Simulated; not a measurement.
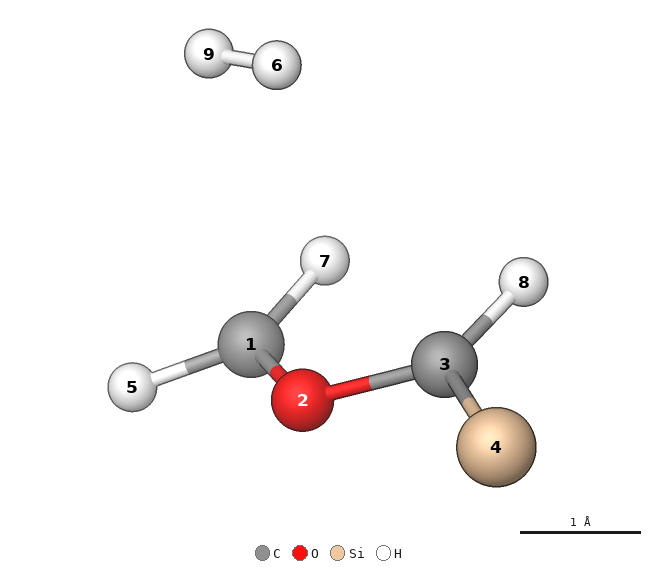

The atoms are numbered. State: charge +1, singlet. The geometry was computed by an optimisation with PBE-D4/def2-SVP. No frequency run is at hand to confirm it as a minimum.

Give these bond angles: O2–C1–H5, O2–C1–H7, C1–O2–C3, O2–C3–Si4, O2–C3–H8, Si4–C3–H8.

| angle | degrees |
| --- | --- |
| O2–C1–H5 | 115.5 |
| O2–C1–H7 | 120.6 |
| C1–O2–C3 | 126.7 |
| O2–C3–Si4 | 121.3 |
| O2–C3–H8 | 115.3 |
| Si4–C3–H8 | 123.3 |

Cost: the run behind this (9 atoms in its input) took 32 s (wall time) on 2 threads of Arm Neoverse V2. The host was shared, and the program was a development build.
